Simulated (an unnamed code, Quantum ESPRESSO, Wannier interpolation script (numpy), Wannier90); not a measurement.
# 1T MoClI monolayer in the unnamed code and in Quantum ESPRESSO with Wannier90, part 2 of 3

Aim: run one cell of 1T MoClI monolayer through two programs and see how far the Hall conductivities agree.

unnamed code, and Quantum ESPRESSO with Wannier90; PBE with U = 1 eV on Mo, plane waves, spinors with spin–orbit coupling; Wannier interpolation.

So far. Step 4 (The state with spin–orbit coupling, the unnamed code): The run ends ferromagnetic, in the typed pattern. Step 5 (Topological invariants): A finite Chern number means a quantised Hall conductance where the Fermi energy lies in the gap. But these bands overlap the next ones in energy by 0.87 eV, so the system conducts: the index belongs to the lowest 28 bands, and no quantised response follows.

### 7. Sums over the zone

Level of this step: Wannier interpolation of PBE+U plane-wave DFT on spinors with spin-orbit coupling, norm-conserving fully relativistic potentials; rigid bands, intrinsic parts; majority spin along the axis (Wannier interpolation script (numpy)).

Now the model is summed over the zone. Several meshes show the convergence; the finer ones use the symmetry of the state to skip equivalent points.

A script picks the subspace from the projections, lowers the spread by a short descent, and takes spin and orbital operators from the orthonormalised projections. Pairs of states closer than 0.02 eV are damped in the spin and orbital sums (the key broadening serves the optics alone). Meshes are rounded to multiples of the Wannier mesh, and the results are averaged over the point group, which imposes its zeros and equalities. The tops of the windows are set anew from the energies on the Wannier mesh. The cell holds 16.1 Å along the normal, vacuum included. Logs give S/cm of that cell; tables and results give the sheet's conductance, and components with a current or field along the normal have no meaning. The axis is that of the majority spin, which the programs print as a positive magnetization.

The input, berry.in:

```
seed = w
model = projections
fermi_energy = 1.23077
temperature = 300
threads = 4
electrons = 20
moments = 0.000 -0.000 1.391  0.000 -0.000 0.060  0.000 -0.000 0.016
meshes = 48 48 1  104 104 1  160 160 1
reduce_mesh = true
outer_window = -16.18 10.91
frozen_window = -16.18 3.42
subspace_iterations = 15
spread_steps = 150
start = atomic
broadening = 0.05
plane = -0.5 -0.5 -0.0  1 0 0  0 1 0
plane_points = 61
node_window = 0.2
node_mesh = 14
tight_binding_limit = true
bands_file = bands.tsv
path = 0 0 0  0.5 0 0  0.33333333 0.33333333 0  0 0 0
check_window = 1.5
```

Command:

```
$ python berry.py berry.in
```

Log:

```text
Wannier interpolation of Berry-phase quantities

 bands 62, functions 28, k-points 16 (4 4 1), neighbours 8
 states in the outer window: 50 to 53; frozen: 25 to 27
 subspace: Omega_I = 36.0860 A^2 after 15 iterations; least singular value of the projections 3.59e-01; spread descent 150 steps; share on the trial orbitals 0.9762
 total spread 42.3449 A^2
   n      centre (A)                     spread (A^2)
   1    0.0000    0.0000    9.0149     3.1587
   2    0.0000   -0.0012    8.9465     3.0512
   3   -0.0001   -0.0057    8.0842     1.4995
   4    0.0001   -0.0381    8.0834     1.7576
   5    0.0000    0.0200    8.1174     1.5129
   6    0.0003    0.0225    8.1188     1.5882
[...]
sums are averaged over 6 operations of the point group (3 with time reversal)
 Fermi level of the model for 20 electrons at 300 K: 1.2374 eV (+7 meV from the typed one)

 bands on the path within 1.5 eV of the Fermi level: miss against the run's own, r.m.s. 19.5 meV, largest 76 meV (602 levels)
 model ready after 3 s

 anomalous Hall conductivity at the Fermi level (S/cm)
   mesh            T = 0: yz          zx          xy    |  T: yz          zx          xy       seconds   points summed
   48   48    1          0.0         0.0       -92.2  |         0.0         0.0       -88.2       0.8      2304
  104  104    1          0.0         0.0       -77.8  |         0.0         0.0       -89.2       0.8      2016
  160  160    1          0.0         0.0       -89.5  |         0.0         0.0       -89.6       1.7      4592
 mesh 48 48 1: spin Hall z:xy x:yz y:zx     -42.2      -1.8      -3.5; orbital      82.7     -73.1     -79.5; Nernst   0.000   0.000  -0.247
 mesh 104 104 1: spin Hall z:xy x:yz y:zx     -42.5      -1.8      -3.5; orbital      84.7     -73.1     -78.2; Nernst   0.000   0.000  -0.217
 mesh 160 160 1: spin Hall z:xy x:yz y:zx     -42.7      -1.8      -3.5; orbital      85.0     -73.1     -78.6; Nernst   0.000   0.000  -0.215
 without the off-diagonal position elements, mesh 104 104 1, at T:         0.0         0.0       -90.0
 largest part removed by the averaging on the shifted mesh 48 48 1 (noise of model and mesh): ahc 0, shc 1, ohc 7

 at the Fermi level, T = 300 K: states below 20.000, density of states 0.935 /eV a cell
 anomalous Nernst conductivity yz zx xy (A/(m K)):     0.000     0.000    -0.215
 plasma energies xx yy zz (eV):    1.537    1.537    0.000
 spin moment of the model (muB):    0.000    0.000    1.998
 orbital moment about the atoms (muB):   0.0000   0.0000   0.0660
 spin Hall conductivity ((hbar/e) S/cm); rows current, columns field
   x         1.2        0.0        0.0
             0.0       -1.2       -1.8
             0.0        3.5        0.0
   y         0.0       -1.2        1.8
            -1.2        0.0        0.0
            -3.5        0.0        0.0
   z         0.0      -42.7        0.0
            42.7        0.0        0.0
             0.0        0.0        0.0
 orbital (atom-centred) Hall conductivity ((hbar/e) S/cm); rows current, columns field
   x        85.2        0.0        0.0
             0.0      -85.2      -73.1
             0.0       78.6        0.0
   y         0.0      -85.2       73.1
           -85.2        0.0        0.0
           -78.6        0.0        0.0
   z         0.0       85.0        0.0
           -85.0        0.0        0.0
             0.0        0.0        0.0
 Berry curvature dipole D_ab:   0.0000   0.0001   0.0000  -0.0001   0.0000   0.0000   0.0000   0.0000   0.0000

[...]
curvature map on 61 x 61 points: largest |Omega| x y z (A^2)        1.2        1.3      118.0

 touching points of neighbouring bands within 0.2 eV: 0 found (0 s; the search isn't exhaustive)
    k (fractional)              lower band  E-EF (eV)  Chern number

 done after 8 s
```

Elapsed: 8.2 s, on 4 threads of Arm Neoverse V2, shared host; peak memory 0.14 GiB.

The model follows the run's bands within 1.5 eV of the Fermi energy to 20 meV r.m.s. and 76 meV at worst, inside the 50 and 400 meV that were set as limits.

On the meshes from coarse to fine the Hall conductance at 300 K reads -0.367, -0.371 and -0.373 e²/h. The last step changes it by under 1 %, so at the Fermi energy the sum has settled for this model.

On the meshes from coarse to fine the spin Hall component z:xy at 300 K reads -0.176, -0.177 and -0.178 (hbar/e) e²/h. The last step changes it by under 1 %, so at the Fermi energy the sum has settled for this model.

T = 300 K, mesh [160, 160, 1]. The anomalous Hall conductivity, xy by shift of the Fermi energy, zero at the neutral filling:

| shift of the Fermi energy (eV) | anomalous Hall conductivity, xy (e²/h) |
| --- | --- |
| -1.50 | 0.183 |
| -1.25 | 0.231 |
| -1.00 | 0.042 |
| -0.75 | -0.005 |
| -0.50 | -0.02 |
| -0.25 | -0.155 |
| 0.00 | -0.373 |
| 0.25 | -0.39 |
| 0.50 | -0.505 |
| 0.75 | -0.421 |
| 1.00 | -0.655 |
| 1.25 | -0.199 |
| 1.50 | 0.416 |

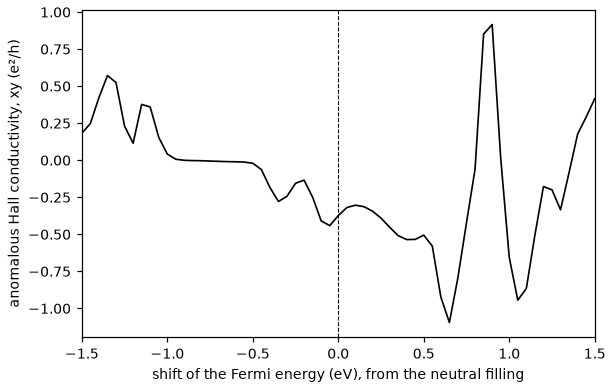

Anomalous Hall conductivity, xy against shift of the Fermi energy.

T = 300 K, mesh [160, 160, 1]. The spin Hall conductivity, z:xy by shift of the Fermi energy, zero at the neutral filling:

```csv
shift of the Fermi energy (eV),"spin Hall conductivity, z:xy ((hbar/e) e²/h)"
-1.4,-0.210
-1.2,-0.0770
-1.0,-0.02
-0.8,0
-0.6,-0.00700
-0.4,-0.09
-0.2,-0.07
0.0,-0.178
0.2,-0.169
0.4,-0.271
0.6,-0.460
0.8,-0.751
1.0,-0.052
1.2,0.146
1.4,-0.0690
```

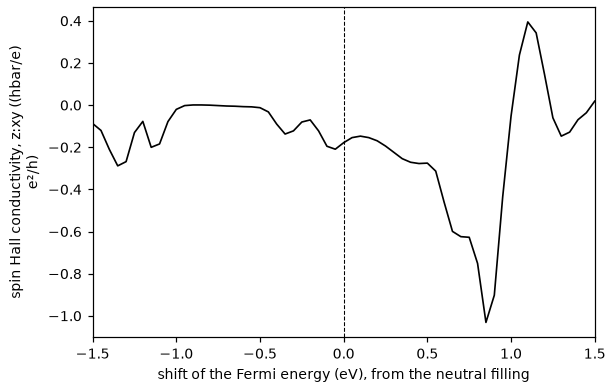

Spin Hall conductivity, z:xy, plotted against shift of the Fermi energy.

### 8. Self-consistent run, Quantum ESPRESSO

The second program starts from the same cell and the same pattern of moments (typed as fractions of the valence charge, somewhat larger).

Starting order: parallel moments, majority spin along (0.00, 0.00, 1.00).

The input, scf.in:

```
&control
  calculation = 'scf', prefix = 'w', outdir = './tmp', pseudo_dir = './pseudo'
/
&system
  ibrav = 0, nat = 3, ntyp = 3
  ecutwfc = 68
  occupations = 'smearing', smearing = 'fd', degauss = 0.003675
  nbnd = 39
  noncolin = .true., lspinorb = .true.
  starting_magnetization(1) = 0.214, angle1(1) = 0.0000, angle2(1) = 0.0000
/
&electrons
  conv_thr = 1e-09, mixing_beta = 0.4, mixing_mode = 'plain', electron_maxstep = 100
/
CELL_PARAMETERS angstrom
 3.81672410 0.00000000 0.00000000
 -1.90836205 3.30538003 -0.00000000
 0.00000000 -0.00000000 16.13000000
ATOMIC_SPECIES
 Mo 1.0 Mo.upf
 Cl 1.0 Cl.upf
 I 1.0 I.upf
ATOMIC_POSITIONS crystal
 Mo -0.00000000 -0.00000000 0.50690202
 Cl 0.33333333 0.66666667 0.59064569
 I 0.66666667 0.33333333 0.40245229
K_POINTS automatic
 6 6 1 0 0 0
HUBBARD ortho-atomic
 U Mo-4d 1.0
```

Command:

```
$ OMP_NUM_THREADS=1 mpirun -n 4 pw.x -nk 4 -in scf.in > scf.out
```

Log:

```text
[excerpt: banner, timings and solver notes left out]
Program PWSCF v.7.5 starts
     bravais-lattice index     =            0
     lattice parameter (alat)  =       7.2126  a.u.
     unit-cell volume          =    1373.2295 (a.u.)^3
     number of atoms/cell      =            3
     number of atomic types    =            3
     number of electrons       =        28.00
     number of Kohn-Sham states=           39
[...]
Note: The following floating-point exceptions are signalling: IEEE_UNDERFLOW_FLAG
Note: The following floating-point exceptions are signalling: IEEE_UNDERFLOW_FLAG
Note: The following floating-point exceptions are signalling: IEEE_UNDERFLOW_FLAG
Note: The following floating-point exceptions are signalling: IEEE_UNDERFLOW_FLAG
Note: The following floating-point exceptions are signalling: IEEE_UNDERFLOW_FLAG
Note: The following floating-point exceptions are signalling: IEEE_UNDERFLOW_FLAG
[key lines of the parts left out:]
total magnetization       =    -0.00     0.00     2.00 Bohr mag/cell
!    total energy              =    -199.17307030 Ry
the Fermi energy is     1.2393 ev
convergence has been achieved in  17 iterations
```

Numbers from this step:

- Fermi energy: 1.239 eV
- magnetization: 0, 0, 2 μB
- absolute magnetization: 2.07 μB

The run ends ferromagnetic, in the typed pattern.

### 9. Non-self-consistent run

This interface needs every point of a uniform mesh, without symmetry, and many empty states for the outer window.

The input, nscf.in:

```
&control
  calculation = 'nscf', prefix = 'w', outdir = './tmp', pseudo_dir = './pseudo', verbosity = 'low'
/
&system
  ibrav = 0, nat = 3, ntyp = 3
  ecutwfc = 68
  occupations = 'smearing', smearing = 'fd', degauss = 0.003675
  nbnd = 102
  noncolin = .true., lspinorb = .true.
  starting_magnetization(1) = 0.214, angle1(1) = 0.0000, angle2(1) = 0.0000
  nosym = .true., noinv = .true.
/
&electrons
  conv_thr = 1e-09, mixing_beta = 0.4, mixing_mode = 'plain', electron_maxstep = 100, diago_full_acc = .true.
/
CELL_PARAMETERS angstrom
 3.81672410 0.00000000 0.00000000
 -1.90836205 3.30538003 -0.00000000
 0.00000000 -0.00000000 16.13000000
ATOMIC_SPECIES
 Mo 1.0 Mo.upf
 Cl 1.0 Cl.upf
 I 1.0 I.upf
ATOMIC_POSITIONS crystal
 Mo -0.00000000 -0.00000000 0.50690202
 Cl 0.33333333 0.66666667 0.59064569
 I 0.66666667 0.33333333 0.40245229
K_POINTS crystal
16
 0.0000000000 0.0000000000 0.0000000000 0.06250000
 0.0000000000 0.2500000000 0.0000000000 0.06250000
 0.0000000000 0.5000000000 0.0000000000 0.06250000
 ... (the rest of the uniform mesh)
HUBBARD ortho-atomic
 U Mo-4d 1.0
```

Command:

```
$ OMP_NUM_THREADS=1 mpirun -n 4 pw.x -nk 4 -in nscf.in > nscf.out
```

Log:

```text
[excerpt: banner, timings and solver notes left out]
[banner, memory and clock lines left out]
     bravais-lattice index     =            0
     lattice parameter (alat)  =       7.2126  a.u.
     unit-cell volume          =    1373.2295 (a.u.)^3
     number of atoms/cell      =            3
     number of atomic types    =            3
     number of electrons       =        28.00
     number of Kohn-Sham states=          102
     kinetic-energy cutoff     =      68.0000  Ry
     charge density cutoff     =     272.0000  Ry
[...]
11.6142  11.6700  11.8351  11.9087  12.2530  12.3176  12.4770  12.6351
    13.7238  13.8031  13.9532  14.0284  14.1274  14.2930  14.6045  14.7179
    15.0340  15.1313  15.3598  15.4818  15.5164  15.5911  15.7145  15.7947
    16.3999  16.5307  16.7014  16.8351  17.2483  17.3934  17.8388  17.9710
    17.9951  18.0767  18.4164  18.5790  18.8846  18.9681
     the Fermi energy is     1.4005 ev
     (compare with:     1.2393 eV, computed in scf)
     XML data file, pseudopotentials, collected wavefunctions
     Hubbard U routines
     Hubbard U routines
```

### 10. Overlaps, projections and spin matrices

Overlaps between neighbouring points give spreads and the position operator; the spin matrices serve the spin current.

The input, pw2wan.in:

```
&inputpp
  outdir = './tmp', prefix = 'w', seedname = 'w'
  write_mmn = .true., write_amn = .true., write_spn = .true., spn_formatted = .true.
/
```

Command:

```
$ OMP_NUM_THREADS=1 mpirun -n 4 pw2wannier90.x -in pw2wan.in > pw2wannier90.out
```

Log:

```text
[excerpt: banner, timings and solver notes left out]
[banner, memory and clock lines left out]
     Reading nscf_save data
     ./tmp/w.save/
     IMPORTANT: XC functional enforced from input :
     Exchange-correlation= PBE
                           (   1   4   3   4   0   0   0)
     Any further DFT definition will be discarded
     Please, verify this is what you really want
     Reading collected, re-writing distributed wavefunctions
      Spin CASE ( non-collinear )
  Wannier mode is: standalone
  -----------------
  *** Reading nnkp
  -----------------
[...]
0.000000   -0.000000    2.142229  2  1  1    1.000000
[... cut ...]
  *** Compute  A projections
  Number of local k points =       16
  AMN calculated
  ---------------
  *** Compute  M
  ---------------
  Number of local k points =       16
  MMN calculated
  ------------------
  *** Compute  Spin
  ------------------
  Number of local k points =       16
  SPIN calculated
  *** Orbital terms are not computed
  *** SHC terms are not computed
  ----------------
  *** Write bands
  ----------------
  *** Plot info is not printed
  *** Parity info is not printed
  ------------
  *** Stop pp
  ------------
     Internal routines:
     Internal routines:
```

### 11. Subspace and localisation

Wannier90 first disentangles the subspace, then fixes the gauge.

The input, w.win:

```
num_wann = 28
num_bands = 94
exclude_bands = 1-8
dis_win_max = 18.09
dis_froz_max = 3.42
dis_num_iter = 200
dis_conv_tol = 1e-7
dis_mix_ratio = 0.8
num_iter = 200
conv_tol = 1e-6
conv_window = 4
num_print_cycles = 50
guiding_centres = true
spinors = true
spn_formatted = true
write_u_matrices = true
begin projections
f=-0.000000,-0.000000,0.506902:s;d
f=0.333333,0.666667,0.590646:s;p
f=0.666667,0.333333,0.402452:s;p
end projections
begin unit_cell_cart
ang
 3.81672410 0.00000000 0.00000000
 -1.90836205 3.30538003 -0.00000000
 0.00000000 -0.00000000 16.13000000
end unit_cell_cart
begin atoms_frac
Mo -0.00000000 -0.00000000 0.50690202
Cl 0.33333333 0.66666667 0.59064569
I 0.66666667 0.33333333 0.40245229
end atoms_frac
mp_grid = 4 4 1
begin kpoints
 0.0000000000 0.0000000000 0.0000000000
 0.0000000000 0.2500000000 0.0000000000
 0.0000000000 0.5000000000 0.0000000000
 ... (the rest of the uniform mesh)
end kpoints
```

Command:

```
$ OMP_NUM_THREADS=1 mpirun -n 4 wannier90.x w > wannier90.out
```

Log:

```text
[excerpt: banners, tables of k-points and intermediate centres left out]
                                    SYSTEM
                                    ------
                              Lattice Vectors (Ang)
                    a_1     3.816724   0.000000   0.000000
                    a_2    -1.908362   3.305380  -0.000000
                    a_3     0.000000  -0.000000  16.130000
                   Unit Cell Volume:     203.49162  (Ang^3)
                        Reciprocal-Space Vectors (Ang^-1)
                    b_1     1.646225   0.950448   0.000000
[...]
 All done: wannier90 exiting
```

Wannier90's subspace iteration was stopped at its cap, which is common practice; the check of the interpolation is the first test of the model.

Read from the output:

- gauge-invariant spread: 33.80 Å²
- diagonal spread: 0.07978 Å²
- off-diagonal spread: 5.307 Å²
- total spread: 39.19 Å²

Interpolated by postw90 (geninterp) along a path through the zone, the model misses the run's bands near the Fermi energy by 20 meV r.m.s. (91 meV at most).

(Part 2 of 3 ends here.)

[Logs and program files are shortened in this print: banners, set-up blocks, solver, clock and traceback lines can be left out without a mark of their own.]

[Logs are printed without paths, hosts, clocks, repeated set-up lines and the standing remarks that a program may print on its own settings, such as how far it seeks lower states.]

[Hosts, paths, dates, database ids (printed as entryN), source tags and the programs' standing remarks are cut or masked in the printed files.]

[Where a cell is said to come from a database of computed structures, the database is the Materials Project.]

[Lattice constants of own cells that a recipe calls measured were typed without a cited source.]
